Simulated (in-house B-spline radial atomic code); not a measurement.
Atomic astatine (At); electrons: [Xe] 4f14 5d10 6s2 6p5 (open shells shared over both j by 2j + 1). All numbers are computed, not measured: Dirac-Hartree-Fock, average of configuration, Fermi nucleus, basis-set limit (an in-house B-spline radial code). One electron is taken from each of the shells shown in turn, and the ion is relaxed; bars are coloured by l. Wanted, and plotted below: the relaxation energy, Koopmans' value −ε less the difference of self-consistent energies.

Among the shells shown the largest bar is that of 1s. 1s: −ε = 96.38 keV, relaxed 96.29 keV, relaxation 99.1 eV; 2s: −ε = 17.63 keV, relaxed 17.57 keV, relaxation 59.8 eV; 3s: −ε = 4376 eV, relaxed 4342 eV, relaxation 34.0 eV; 3d3/2: −ε = 2952 eV, relaxed 2916 eV, relaxation 36.1 eV; 3d5/2: −ε = 2829 eV, relaxed 2793 eV, relaxation 35.2 eV; 4s: −ε = 1072 eV, relaxed 1057 eV, relaxation 15.4 eV; 4d3/2: −ε = 553.5 eV, relaxed 539.4 eV, relaxation 14.1 eV; 4d5/2: −ε = 525.2 eV, relaxed 511.5 eV, relaxation 13.7 eV.

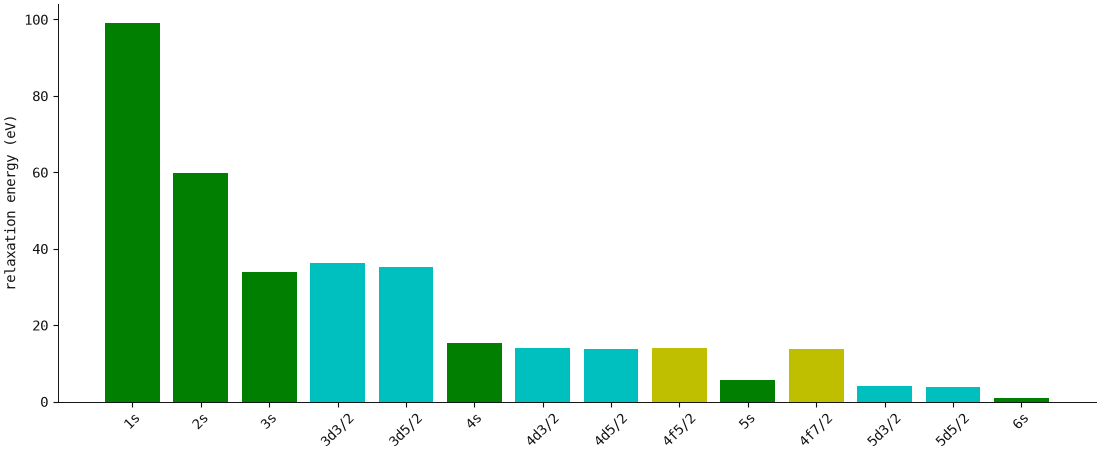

Timing: 15 timed runs behind this took 1.8 to 2.1 s of wall time each (median 1.9 s), on one thread (processor not recorded).
